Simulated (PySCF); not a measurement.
# C3H7AlClN: NMR shifts at several levels of theory, part 2 of 2

PySCF 2.14.0. Atoms count from 0.

## Step 7: Nuclear shieldings: BP86/pcSseg-1

Job settings and geometry (Å):

```
{"job": {"kind": "nmr", "xc": "BP86", "basis": "pcSseg-1", "pop": false}, "charge": 0, "multiplicity": 1}
C     -2.198673     0.522678    -0.419082
C     -1.437641    -0.702148     0.089788
C     -0.001123    -0.548410    -0.043619
N      1.131549    -0.379321    -0.162045
Al     3.099636     0.084349    -0.255484
Cl     2.875412     1.919427    -1.355445
H     -1.992612     0.704057    -1.482881
H     -3.277449     0.356984    -0.297067
H     -1.919516     1.423974     0.143837
H     -1.723335    -1.613990    -0.459764
H     -1.646632    -0.894447     1.154932
H      3.414749     0.255176     1.296739
H      3.683390    -1.144171    -1.081636
```

Level: GIAO BP86/pcSseg-1 NMR shielding, non-relativistic, gas phase.

The program printed:

```text
coarse grid: 11912 points
cycle   1  E = -875.8813030603  dE =  2.645e-01  |g| = 5.430e-01  |ddm| = 3.186e+00
cycle   2  E = -875.6411149019  dE =  2.402e-01  |g| = 1.184e+00  |ddm| = 1.326e+00
cycle   3  E = -875.9318628066  dE = -2.907e-01  |g| = 3.650e-01  |ddm| = 8.538e-01
cycle   4  E = -875.9611097945  dE = -2.925e-02  |g| = 7.379e-02  |ddm| = 2.724e-01
cycle   5  E = -875.9623893411  dE = -1.280e-03  |g| = 1.421e-02  |ddm| = 7.034e-02
cycle   6  E = -875.9624429019  dE = -5.356e-05  |g| = 3.392e-03  |ddm| = 1.538e-02
cycle   7  E = -875.9624463755  dE = -3.474e-06  |g| = 8.538e-04  |ddm| = 4.989e-03
final grid: 105856 points
cycle   8  E = -876.0040741856  dE = -3.058e-05  |g| = 5.965e-03  |ddm| = 2.208e-02
cycle   9  E = -876.0040645056  dE =  9.680e-06  |g| = 8.148e-03  |ddm| = 9.894e-03
cycle  10  E = -876.0040774243  dE = -1.292e-05  |g| = 3.777e-03  |ddm| = 7.131e-03
cycle  11  E = -876.0040803273  dE = -2.903e-06  |g| = 9.998e-04  |ddm| = 2.426e-03
cycle  12  E = -876.0040805141  dE = -1.868e-07  |g| = 1.213e-04  |ddm| = 6.220e-04
cycle  13  E = -876.0040805178  dE = -3.665e-09  |g| = 2.765e-05  |ddm| = 1.434e-04
cycle  14  E = -876.0040805180  dE = -1.853e-10  |g| = 4.512e-06  |ddm| = 2.725e-05
converged SCF energy = -876.0040805180

GIAO shielding tensors (ppm)
atom      isotropic    diamagn.    paramagn.     s11        s22        s33       span
  0 C      168.461     246.508     -78.047    160.258    163.936    181.189     20.931
  1 C      166.381     250.976     -84.596    151.818    166.576    180.748     28.931
  2 C       52.559     269.029    -216.470    -50.862    -48.696    257.235    308.097
  3 N       26.746     336.279    -309.533   -118.326   -113.473    312.038    430.364
  4 Al     426.063     794.842    -368.778    373.030    436.441    468.718     95.689
  5 Cl     976.211    1149.785    -173.574    878.965   1015.657   1034.009    155.044
  6 H       29.719      29.145       0.575     25.856     28.165     35.138      9.282
  7 H       29.989      26.590       3.398     25.591     27.154     37.222     11.632
  8 H       29.716      29.751      -0.035     25.854     28.176     35.119      9.265
  9 H       28.783      28.174       0.609     23.940     27.533     34.876     10.936
 10 H       28.758      29.166      -0.408     23.929     27.550     34.797     10.868
 11 H       26.961      28.918      -1.958     24.002     25.038     31.843      7.841
 12 H       27.063      28.366      -1.303     24.060     25.010     32.118      8.058
```

Run time: 17 s. Hardware: 1 thread of Intel Xeon Platinum 8488C, shared host; peak memory 0.78 GiB.

Key values: δ C2 127.2, C1 13.4, C0 11.3, N3 236.4, H11 4.25, H9 2.50 ppm (means over like atoms).

## Step 8: NMR shieldings: OPBE/pcSseg-1

Settings changed since step 7:

```diff
@@ -1,2 +1,2 @@
-{"job": {"kind": "nmr", "xc": "BP86", "basis": "pcSseg-1", "pop": false}, "charge": 0, "multiplicity": 1}
+{"job": {"kind": "nmr", "xc": "OPBE", "basis": "pcSseg-1", "pop": false}, "charge": 0, "multiplicity": 1}
 C     -2.198673     0.522678    -0.419082
```

Level: GIAO OPBE/pcSseg-1 NMR shielding, non-relativistic, gas phase.

The program printed:

```text
coarse grid: 11912 points
cycle   1  E = -875.6889026525  dE =  2.483e-01  |g| = 5.116e-01  |ddm| = 3.177e+00
cycle   2  E = -875.4873856927  dE =  2.015e-01  |g| = 1.093e+00  |ddm| = 1.286e+00
cycle   3  E = -875.7363091372  dE = -2.489e-01  |g| = 3.449e-01  |ddm| = 8.022e-01
cycle   4  E = -875.7627748616  dE = -2.647e-02  |g| = 6.415e-02  |ddm| = 2.617e-01
cycle   5  E = -875.7637763286  dE = -1.001e-03  |g| = 1.389e-02  |ddm| = 6.420e-02
cycle   6  E = -875.7638240139  dE = -4.769e-05  |g| = 3.095e-03  |ddm| = 1.351e-02
cycle   7  E = -875.7638268428  dE = -2.829e-06  |g| = 9.600e-04  |ddm| = 5.120e-03
final grid: 105856 points
cycle   8  E = -875.7789019549  dE = -1.511e-04  |g| = 1.963e-02  |ddm| = 5.527e-02
cycle   9  E = -875.7788196379  dE =  8.232e-05  |g| = 2.504e-02  |ddm| = 3.585e-02
cycle  10  E = -875.7789043778  dE = -8.474e-05  |g| = 1.556e-02  |ddm| = 2.555e-02
cycle  11  E = -875.7789565739  dE = -5.220e-05  |g| = 2.210e-03  |ddm| = 9.201e-03
cycle  12  E = -875.7789577890  dE = -1.215e-06  |g| = 2.597e-04  |ddm| = 2.090e-03
cycle  13  E = -875.7789578070  dE = -1.798e-08  |g| = 7.265e-05  |ddm| = 3.598e-04
cycle  14  E = -875.7789578082  dE = -1.194e-09  |g| = 1.698e-05  |ddm| = 7.504e-05
cycle  15  E = -875.7789578082  dE = -6.798e-11  |g| = 5.676e-06  |ddm| = 2.145e-05
converged SCF energy = -875.7789578082

GIAO shielding tensors (ppm)
atom      isotropic    diamagn.    paramagn.     s11        s22        s33       span
  0 C      173.430     246.646     -73.216    165.589    168.704    185.997     20.408
  1 C      171.049     249.781     -78.732    156.643    171.011    185.492     28.849
  2 C       62.070     268.863    -206.793    -38.260    -36.229    260.701    298.961
  3 N       37.785     336.958    -299.173   -102.200    -98.178    313.733    415.933
  4 Al     448.487     795.180    -346.693    398.215    456.329    490.916     92.701
  5 Cl     995.163    1150.303    -155.140    905.987   1030.787   1048.714    142.727
  6 H       29.676      28.941       0.736     25.743     28.061     35.225      9.481
  7 H       29.938      26.666       3.271     25.474     27.037     37.302     11.827
  8 H       29.673      29.501       0.172     25.740     28.073     35.207      9.466
  9 H       28.711      28.048       0.663     23.813     27.365     34.956     11.143
 10 H       28.687      28.926      -0.240     23.805     27.382     34.873     11.068
 11 H       27.082      29.015      -1.933     24.151     25.201     31.893      7.742
 12 H       27.182      28.423      -1.241     24.209     25.169     32.167      7.959
```

It took 18 s on 1 thread of Intel Xeon Platinum 8488C, shared host; peak memory 0.78 GiB.

Key values: δ C2 123.1, C1 14.1, C0 11.7, N3 226.3, H11 4.10, H9 2.53 ppm (means over like atoms).

## Step 9: NMR shieldings: KT2/pcSseg-1

Settings changed since step 8:

```diff
@@ -1,2 +1,2 @@
-{"job": {"kind": "nmr", "xc": "OPBE", "basis": "pcSseg-1", "pop": false}, "charge": 0, "multiplicity": 1}
+{"job": {"kind": "nmr", "xc": "KT2", "basis": "pcSseg-1", "pop": false}, "charge": 0, "multiplicity": 1}
 C     -2.198673     0.522678    -0.419082
```

Level: GIAO KT2/pcSseg-1 NMR shielding, non-relativistic, gas phase.

The program printed:

```text
coarse grid: 11912 points
cycle   1  E = -884.4314017351  dE =  3.025e-01  |g| = 5.591e-01  |ddm| = 3.136e+00
cycle   2  E = -884.1772133412  dE =  2.542e-01  |g| = 1.190e+00  |ddm| = 1.411e+00
cycle   3  E = -884.4861878895  dE = -3.090e-01  |g| = 3.480e-01  |ddm| = 9.260e-01
cycle   4  E = -884.5136177467  dE = -2.743e-02  |g| = 6.514e-02  |ddm| = 2.717e-01
cycle   5  E = -884.5147049832  dE = -1.087e-03  |g| = 1.281e-02  |ddm| = 7.460e-02
cycle   6  E = -884.5147517762  dE = -4.679e-05  |g| = 3.497e-03  |ddm| = 1.651e-02
cycle   7  E = -884.5147555222  dE = -3.746e-06  |g| = 6.001e-04  |ddm| = 4.594e-03
final grid: 105856 points
cycle   8  E = -884.5351627739  dE = -1.964e-04  |g| = 1.919e-02  |ddm| = 4.515e-02
cycle   9  E = -884.5351241040  dE =  3.867e-05  |g| = 1.970e-02  |ddm| = 3.025e-02
cycle  10  E = -884.5352039331  dE = -7.983e-05  |g| = 7.021e-03  |ddm| = 2.190e-02
cycle  11  E = -884.5352121065  dE = -8.173e-06  |g| = 3.705e-03  |ddm| = 5.818e-03
cycle  12  E = -884.5352154013  dE = -3.295e-06  |g| = 2.977e-04  |ddm| = 2.543e-03
cycle  13  E = -884.5352154193  dE = -1.808e-08  |g| = 6.645e-05  |ddm| = 3.440e-04
cycle  14  E = -884.5352154206  dE = -1.218e-09  |g| = 1.165e-05  |ddm| = 8.112e-05
cycle  15  E = -884.5352154206  dE = -3.092e-11  |g| = 4.370e-06  |ddm| = 1.927e-05
converged SCF energy = -884.5352154206

GIAO shielding tensors (ppm)
atom      isotropic    diamagn.    paramagn.     s11        s22        s33       span
  0 C      171.572     247.177     -75.605    163.000    166.950    184.765     21.765
  1 C      169.512     251.711     -82.199    154.917    169.909    183.710     28.793
  2 C       63.415     269.421    -206.005    -35.431    -33.316    258.992    294.423
  3 N       39.871     337.043    -297.172    -98.975    -93.996    312.583    411.558
  4 Al     439.322     797.152    -357.830    390.054    447.291    480.620     90.567
  5 Cl     976.753    1151.672    -174.919    873.185   1016.664   1040.409    167.224
  6 H       29.632      29.234       0.398     25.749     28.051     35.096      9.348
  7 H       29.896      26.482       3.414     25.485     27.014     37.190     11.705
  8 H       29.629      29.866      -0.237     25.747     28.062     35.077      9.330
  9 H       28.653      28.156       0.496     23.745     27.385     34.828     11.083
 10 H       28.628      29.195      -0.568     23.732     27.402     34.748     11.016
 11 H       26.833      28.798      -1.965     23.852     24.919     31.728      7.876
 12 H       26.936      28.199      -1.263     23.920     24.886     32.003      8.083
```

Run time: 21 s. Hardware: 1 thread of Intel Xeon Platinum 8488C, shared host; peak memory 0.79 GiB.

Key values: δ C2 119.8, C1 13.7, C0 11.6, N3 224.4, H11 4.29, H9 2.54 ppm (means over like atoms).

## Step 10: NMR shieldings: KT3/pcSseg-1

Settings changed since step 9:

```diff
@@ -1,2 +1,2 @@
-{"job": {"kind": "nmr", "xc": "KT2", "basis": "pcSseg-1", "pop": false}, "charge": 0, "multiplicity": 1}
+{"job": {"kind": "nmr", "xc": "KT3", "basis": "pcSseg-1", "pop": false}, "charge": 0, "multiplicity": 1}
 C     -2.198673     0.522678    -0.419082
```

Level: GIAO KT3/pcSseg-1 NMR shielding, non-relativistic, gas phase.

The program printed:

```text
coarse grid: 11912 points
cycle   1  E = -883.6955957941  dE =  2.848e-01  |g| = 5.811e-01  |ddm| = 3.155e+00
cycle   2  E = -883.4342267190  dE =  2.614e-01  |g| = 1.217e+00  |ddm| = 1.447e+00
cycle   3  E = -883.7523971382  dE = -3.182e-01  |g| = 3.752e-01  |ddm| = 9.422e-01
cycle   4  E = -883.7844778942  dE = -3.208e-02  |g| = 6.290e-02  |ddm| = 2.871e-01
cycle   5  E = -883.7854980697  dE = -1.020e-03  |g| = 1.376e-02  |ddm| = 7.379e-02
cycle   6  E = -883.7855495158  dE = -5.145e-05  |g| = 3.470e-03  |ddm| = 1.574e-02
cycle   7  E = -883.7855533089  dE = -3.793e-06  |g| = 7.107e-04  |ddm| = 5.086e-03
final grid: 105856 points
cycle   8  E = -883.8015889463  dE = -1.982e-04  |g| = 1.969e-02  |ddm| = 5.111e-02
cycle   9  E = -883.8015287927  dE =  6.015e-05  |g| = 2.212e-02  |ddm| = 3.206e-02
cycle  10  E = -883.8015828472  dE = -5.405e-05  |g| = 1.501e-02  |ddm| = 2.495e-02
cycle  11  E = -883.8016317880  dE = -4.894e-05  |g| = 2.493e-03  |ddm| = 9.140e-03
cycle  12  E = -883.8016335039  dE = -1.716e-06  |g| = 2.334e-04  |ddm| = 2.827e-03
cycle  13  E = -883.8016335159  dE = -1.198e-08  |g| = 4.846e-05  |ddm| = 3.220e-04
cycle  14  E = -883.8016335166  dE = -6.619e-10  |g| = 1.137e-05  |ddm| = 5.781e-05
converged SCF energy = -883.8016335166

GIAO shielding tensors (ppm)
atom      isotropic    diamagn.    paramagn.     s11        s22        s33       span
  0 C      169.646     246.166     -76.520    161.318    164.674    182.946     21.628
  1 C      167.763     250.506     -82.743    153.401    168.306    181.581     28.180
  2 C       64.556     269.477    -204.921    -34.873    -32.706    261.248    296.121
  3 N       41.562     337.276    -295.714    -96.481    -91.928    313.093    409.574
  4 Al     453.220     796.491    -343.271    403.904    461.384    494.372     90.469
  5 Cl     985.804    1152.002    -166.198    889.984   1030.086   1037.343    147.359
  6 H       29.756      29.353       0.403     25.983     28.214     35.071      9.088
  7 H       30.006      26.498       3.507     25.716     27.202     37.100     11.384
  8 H       29.753      30.016      -0.263     25.982     28.225     35.052      9.070
  9 H       28.795      28.163       0.632     23.980     27.561     34.844     10.863
 10 H       28.770      29.230      -0.460     23.968     27.578     34.764     10.796
 11 H       27.308      29.236      -1.928     24.346     25.400     32.178      7.832
 12 H       27.406      28.616      -1.210     24.407     25.364     32.447      8.040
```

It took 20 s on 1 thread of Intel Xeon Platinum 8488C, shared host; peak memory 0.78 GiB.

This run: δ C2 117.7, C1 14.5, C0 12.7, N3 220.4, H11 3.96, H9 2.54 ppm (means over like atoms).

## Step 11: NMR shieldings: B97-D/pcSseg-1

Settings changed since step 10:

```diff
@@ -1,2 +1,2 @@
-{"job": {"kind": "nmr", "xc": "KT3", "basis": "pcSseg-1", "pop": false}, "charge": 0, "multiplicity": 1}
+{"job": {"kind": "nmr", "xc": "B97-D", "basis": "pcSseg-1", "pop": false}, "charge": 0, "multiplicity": 1}
 C     -2.198673     0.522678    -0.419082
```

With the program's defaults for keys left out, this is: GIAO B97-D/pcSseg-1 NMR shielding, non-relativistic, gas phase.

The program printed:

```text
coarse grid: 11912 points
cycle   1  E = -875.7251235720  dE =  2.595e-01  |g| = 5.689e-01  |ddm| = 3.193e+00
cycle   2  E = -875.4662002516  dE =  2.589e-01  |g| = 1.223e+00  |ddm| = 1.426e+00
cycle   3  E = -875.7819067971  dE = -3.157e-01  |g| = 3.691e-01  |ddm| = 9.166e-01
cycle   4  E = -875.8124856215  dE = -3.058e-02  |g| = 6.676e-02  |ddm| = 2.799e-01
cycle   5  E = -875.8135811872  dE = -1.096e-03  |g| = 1.424e-02  |ddm| = 7.215e-02
cycle   6  E = -875.8136370595  dE = -5.587e-05  |g| = 3.287e-03  |ddm| = 1.610e-02
cycle   7  E = -875.8136404251  dE = -3.366e-06  |g| = 7.289e-04  |ddm| = 4.839e-03
final grid: 105856 points
cycle   8  E = -875.8246098160  dE = -7.072e-05  |g| = 1.449e-02  |ddm| = 3.070e-02
cycle   9  E = -875.8245609597  dE =  4.886e-05  |g| = 1.941e-02  |ddm| = 2.411e-02
cycle  10  E = -875.8246146164  dE = -5.366e-05  |g| = 1.106e-02  |ddm| = 1.787e-02
cycle  11  E = -875.8246407615  dE = -2.615e-05  |g| = 1.692e-03  |ddm| = 6.704e-03
cycle  12  E = -875.8246414979  dE = -7.365e-07  |g| = 1.724e-04  |ddm| = 1.615e-03
cycle  13  E = -875.8246415048  dE = -6.821e-09  |g| = 4.926e-05  |ddm| = 2.181e-04
cycle  14  E = -875.8246415054  dE = -6.251e-10  |g| = 1.052e-05  |ddm| = 5.135e-05
converged SCF energy = -875.8246415054

GIAO shielding tensors (ppm)
atom      isotropic    diamagn.    paramagn.     s11        s22        s33       span
  0 C      166.979     245.839     -78.860    159.000    162.241    179.697     20.697
  1 C      165.496     250.464     -84.968    151.347    166.074    179.067     27.720
  2 C       55.639     269.610    -213.971    -47.151    -44.993    259.060    306.211
  3 N       33.849     336.209    -302.361   -107.851   -103.132    312.529    420.380
  4 Al     447.101     794.772    -347.671    395.220    456.951    489.131     93.910
  5 Cl     985.509    1150.940    -165.431    893.430   1025.671   1037.426    143.995
  6 H       29.834      29.338       0.496     26.071     28.325     35.107      9.036
  7 H       30.085      26.578       3.507     25.800     27.325     37.130     11.330
  8 H       29.831      29.992      -0.161     26.070     28.336     35.087      9.017
  9 H       28.917      28.226       0.691     24.144     27.709     34.896     10.752
 10 H       28.892      29.281      -0.389     24.132     27.726     34.817     10.685
 11 H       27.378      29.283      -1.904     24.433     25.465     32.237      7.804
 12 H       27.476      28.710      -1.234     24.487     25.434     32.506      8.019
```

Wall time 19 s (1 thread of Intel Xeon Platinum 8488C, shared host); peak memory 0.78 GiB.

Key values: δ C2 123.5, C1 13.7, C0 12.2, N3 227.0, H11 3.98, H9 2.51 ppm (means over like atoms).

## Step 12: Shielding tensors: B3LYP/pcSseg-1

Settings changed since step 11:

```diff
@@ -1,2 +1,2 @@
-{"job": {"kind": "nmr", "xc": "B97-D", "basis": "pcSseg-1", "pop": false}, "charge": 0, "multiplicity": 1}
+{"job": {"kind": "nmr", "xc": "B3LYP", "basis": "pcSseg-1", "pop": false}, "charge": 0, "multiplicity": 1}
 C     -2.198673     0.522678    -0.419082
```

With the program's defaults for keys left out, this is: GIAO B3LYP/pcSseg-1 NMR shielding, non-relativistic, gas phase.

The program printed:

```text
coarse grid: 11912 points
cycle   1  E = -875.8825261759  dE =  3.116e-01  |g| = 4.984e-01  |ddm| = 3.125e+00
cycle   2  E = -875.7470048875  dE =  1.355e-01  |g| = 9.684e-01  |ddm| = 1.065e+00
cycle   3  E = -875.9406397601  dE = -1.936e-01  |g| = 2.037e-01  |ddm| = 6.097e-01
cycle   4  E = -875.9495800506  dE = -8.940e-03  |g| = 4.940e-02  |ddm| = 1.776e-01
cycle   5  E = -875.9501211800  dE = -5.411e-04  |g| = 6.892e-03  |ddm| = 3.852e-02
cycle   6  E = -875.9501311173  dE = -9.937e-06  |g| = 2.346e-03  |ddm| = 6.565e-03
final grid: 105856 points
cycle   7  E = -875.9866795759  dE = -1.825e-05  |g| = 6.419e-03  |ddm| = 1.704e-02
cycle   8  E = -875.9866718182  dE =  7.758e-06  |g| = 8.581e-03  |ddm| = 1.061e-02
cycle   9  E = -875.9866888376  dE = -1.702e-05  |g| = 2.239e-03  |ddm| = 6.273e-03
cycle  10  E = -875.9866898845  dE = -1.047e-06  |g| = 2.060e-04  |ddm| = 1.253e-03
cycle  11  E = -875.9866898925  dE = -8.041e-09  |g| = 6.071e-05  |ddm| = 1.663e-04
cycle  12  E = -875.9866898934  dE = -8.172e-10  |g| = 1.537e-05  |ddm| = 6.669e-05
converged SCF energy = -875.9866898934

GIAO shielding tensors (ppm)
atom      isotropic    diamagn.    paramagn.     s11        s22        s33       span
  0 C      167.811     245.242     -77.431    159.502    163.702    180.228     20.725
  1 C      166.758     249.811     -83.053    152.774    167.580    179.921     27.147
  2 C       50.600     269.245    -218.645    -58.124    -55.786    265.708    323.832
  3 N       22.449     336.872    -314.423   -127.146   -121.312    315.805    442.951
  4 Al     434.120     793.882    -359.762    379.625    442.850    479.886    100.261
  5 Cl     987.971    1150.047    -162.076    894.992   1029.049   1039.872    144.880
  6 H       29.799      29.141       0.657     25.912     28.227     35.256      9.344
  7 H       30.056      26.587       3.469     25.625     27.206     37.338     11.714
  8 H       29.795      29.753       0.042     25.912     28.239     35.232      9.320
  9 H       28.956      28.186       0.770     24.087     27.650     35.131     11.044
 10 H       28.928      29.184      -0.256     24.072     27.666     35.047     10.975
 11 H       27.344      29.112      -1.769     24.368     25.424     32.239      7.870
 12 H       27.432      28.566      -1.134     24.411     25.379     32.506      8.096
```

Wall time 17 s (1 thread of Intel Xeon Platinum 8488C, shared host); peak memory 0.85 GiB.

This run: δ C2 128.6, C1 12.5, C0 11.4, N3 241.1, H11 4.00, H9 2.44 ppm (means over like atoms).

## Step 13: Side by side: NMR shifts

Shifts (ppm) of some atoms, chosen among heavy atoms and hydrogens apart, means over like atoms, with basis size and wall time:

```
           run     C2    C1   H11    H6     N3   Al4  Cl5  functions   time
   HF/pcSseg-1  135.2   9.5  3.69  1.64  239.0  36.2  -82        151  6.3 s
  LDA/pcSseg-1  133.6  11.6  4.58  1.41  252.6  68.4  -19        151   13 s
  PBE/pcSseg-1  127.3  13.2  4.27  1.44  238.8  57.3  -41        151   17 s
 BLYP/pcSseg-1  126.1  13.5  4.13  1.46  240.4  55.5  -46        151   18 s
 BP86/pcSseg-1  127.2  13.4  4.25  1.46  236.4  55.7  -45        151   17 s
 OPBE/pcSseg-1  123.1  14.1  4.10  1.47  226.3  47.4  -56        151   18 s
  KT2/pcSseg-1  119.8  13.7  4.29  1.46  224.4  58.4  -34        151   21 s
  KT3/pcSseg-1  117.7  14.5  3.96  1.48  220.4  49.2  -51        151   20 s
B97-D/pcSseg-1  123.5  13.7  3.98  1.49  227.0  49.7  -60        151   19 s
B3LYP/pcSseg-1  128.6  12.5  4.00  1.50  241.1  50.7  -58        151   17 s
```

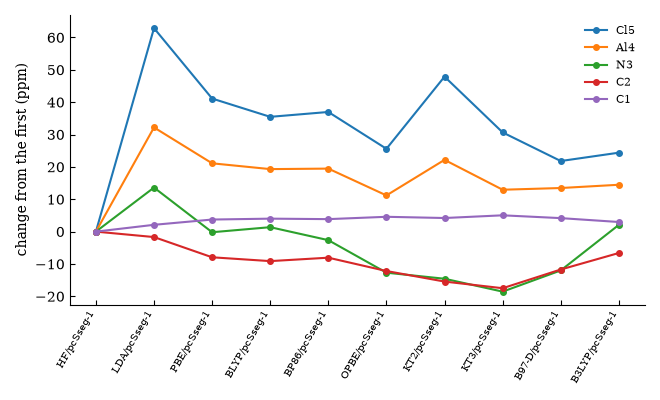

How five of the tabulated atoms move from run to run.

## Step 14: Results

This closing draws on all 2 parts.

```
                                                            quantity                 value
                                                         point group                    C1
                                rotational constants (main isotopes)  4.15, 0.91, 0.76 GHz
                                13C shifts against TMS (HF/pcSseg-1)  135.2, 11.1, 9.5 ppm
1H shifts against TMS (HF/pcSseg-1, means over atoms taken as alike)  3.69, 2.35, 1.64 ppm
                                15N shifts against NH3 (HF/pcSseg-1)             239.0 ppm
                             27Al shifts against AlH4- (HF/pcSseg-1)              36.2 ppm
                               35Cl shifts against HCl (HF/pcSseg-1)               -82 ppm
                                           range of the shift of Cl5        -82 to -19 ppm
```

What this shows: Single values in the summary come from the first sound run of each kind (HF/pcSseg-1), which need not be the best level. The start of the PBE0/def2-SVP relaxation was shaken at random by about 0.01 Å, so part of the energy gained, and of the first lengths quoted, undoes that. Over 45 steps the energy fell by 0.419 eV; of the close pairs, Al4–Cl5 changed most, 2.053 to 2.151 Å. No frequency check was run at this level, so the end point may be a saddle. At HF/pcSseg-1: Shielding is most anisotropic at N3 (span 444 ppm, paramagnetic term -312 ppm). Across the 10 runs the shift of Cl5 moves most, between -82 (HF/pcSseg-1) and -19 ppm (LDA/pcSseg-1). The geometry optimisation behind these runs did not converge, so the values belong to an unrelaxed structure.
